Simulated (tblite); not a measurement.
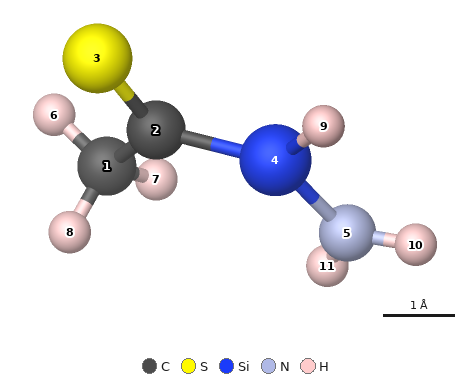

**Figure 1.** The input geometry (ball-and-stick view, seen at a tilt; atoms are numbered from 1 in the order of the input). Bond lengths as drawn: C–C 1.50 Å, C–H 1.09 Å, C–S 1.70 Å, C–Si 1.80 Å, H–N 1.01 Å, H–Si 1.44 Å and N–Si 1.71 Å.

## C₂H₆NSSi: polarizability calculation

System: C₂H₆NSSi, multiplicity 2.
Method: GFN2-xTB, U-SCC (tblite 0.8.0).

The geometry comes from this level: GFN2-xTB.

Input file (calc.py):
```python
# GFN2-xTB finite-field polarizability
import json
import numpy as np
from tblite.interface import Calculator
from tblite.library import ffi
from tblite.interface import symbols_to_numbers

symbols = list(map(str, np.loadtxt("molecule.xyz", skiprows=2, usecols=0, dtype=str, ndmin=1)))
numbers = np.array(symbols_to_numbers(symbols))
positions = np.loadtxt("molecule.xyz", skiprows=2, usecols=(1, 2, 3), ndmin=2) / 0.529177210903

def dipole(field):
    tb = Calculator("GFN2-xTB", numbers, positions, charge=0, uhf=1)
    tb.set("verbosity", 0)
    tb.set("accuracy", 0.01)
    tb.add("spin-polarization", 1.0)
    tb.add("electric-field", ffi.new("double[3]", list(field)))
    return tb.singlepoint()

F = 0.001  # field step, atomic units
wfn = dipole([0.0, 0.0, 0.0])
alpha = np.array([(dipole(F * v).get('dipole') - dipole(-F * v).get('dipole')) / (2 * F) for v in np.eye(3)])
print(f"E = {wfn.get('energy'):.8f} Eh")
print("polarizability tensor (bohr^3)")
for row in alpha:
    print("".join(f"{v:12.4f}" for v in row))
w = np.linalg.eigvalsh((alpha + alpha.T) / 2)
print("principal values", np.round(w, 3), " isotropic %.3f" % w.mean())
out = {k: np.asarray(wfn.get(k)).tolist() for k in ("energy", "gradient", "charges", "dipole", "orbital-energies", "orbital-occupations")}
out.update(symbols=symbols, positions=(positions * 0.529177210903).tolist(), alpha=alpha.tolist())
json.dump(out, open("results.json", "w"))
```

File molecule.xyz:
```
11
start geometry
C     -0.259670    -1.501090     0.747220
C      0.007620    -0.061630     1.080000
S      0.178270     0.411710     2.700310
Si     0.228960     1.248680    -0.138290
N      0.140840     1.010550    -1.824930
H     -0.819370    -1.963390     1.558520
H     -0.820650    -1.604160    -0.181140
H      0.679960    -2.048160     0.641940
H      0.492390     2.634130     0.169050
H      0.180670     1.758090    -2.496050
H     -0.009020     0.115270    -2.256630
```

Launch command:
```bash
python calc.py
```

What the program printed:
```
E = -15.18357418 Eh
polarizability tensor (bohr^3)
     50.5769      3.6361      0.3452
      3.6358     76.4671    -11.8059
      0.3452    -11.8058    120.0409
principal values [ 50.017  74.029 123.038]  isotropic 82.362
```

Results in brief:

- outcome: converged
- total energy: −15.183574 hartree
- basis functions: 36
- largest force: 0.050 eV/Å
- dipole moment: 7.22 D
- hardware: 1 thread of Arm Neoverse V1, 24 GiB of memory available, shared host
- peak memory: 0.069 GiB

Timing: the tblite run behind this (11 atoms in its input) took 0.22 s of wall time on one thread of Arm Neoverse V1. The machine was shared with other jobs, which can slow a run.
